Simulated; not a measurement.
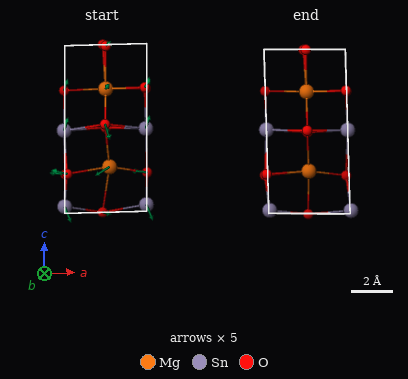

The structure of solid MgSnO₄ (a generated structure, set up in P1) (coarse preliminary run) before (left) and after (right) a relaxation, at one scale. The green arrows give the displacements (the part carried along by the change of the cell is left out), 5 times their true length.

Style: ball-and-stick. Shown: the cell of the calculation, along the b axis.

Computed with DFT PBE, scalar-relativistic, plane waves, PAW. Settings: plane-wave cutoff 420 eV; k-point mesh 6 × 6 × 4; occupations gaussian; smearing width 0.2 eV; no spin polarisation; cell and atoms relaxed; force threshold 0.025 eV/Å; at most 60 steps.

Question: What changed between the two?

Answer: The run was cut off at its time limit before the relaxation converged, so the last structure is only a point on the way. The atom that moves furthest relative to the cell is an O atom (0.20 Å along [−3 2 0]). By element the largest moves are O 0.20 Å, Sn 0.17 Å, Mg 0.17 Å. Cell: a 4.013 → 3.991 Å (−0.6 %), b 4.194 → 4.185 Å (−0.2 %), c 8.232 → 8.065 Å (−2.0 %), α 90.1° → 90.7°, β 88.5° → 91.8°, γ 89.9° → 90.3°. Volume −2.8 %. Some distances before and after: O–Sn 2.754 → 2.450 Å, O–Sn 2.706 → 2.425 Å, Mg–Sn 2.592 → 2.830 Å, Mg–Sn 2.944 → 2.721 Å. Bond angles that change, for instance: O–Sn–O 114.8° → 101.8°, O–Sn–O 87.5° → 74.8°, O–Sn–O 88.3° → 75.8°. The space group stays P1 (No. 1). After 1 geometry step the energy has fallen by 258 meV per atom. Largest force component: 13 eV/Å at the start, 3.8 eV/Å at the end. The pressure goes from 11.04 to 4.18 GPa.

Time and hardware: the PBE cell relaxation behind this (12 atoms in its input) was stopped at its time limit after 7.6 min of wall time on one thread of Intel Xeon at 2.5 GHz (Skylake/Cascade Lake), with a peak memory of 0.7 GiB. The command was `dft run input.yaml --threads 1 --pin off --max-ram 2560MiB --backend cpu --events-out ev --progress --plain --runs-dir out`. The host was shared, so the time is rough. The program was a development build.
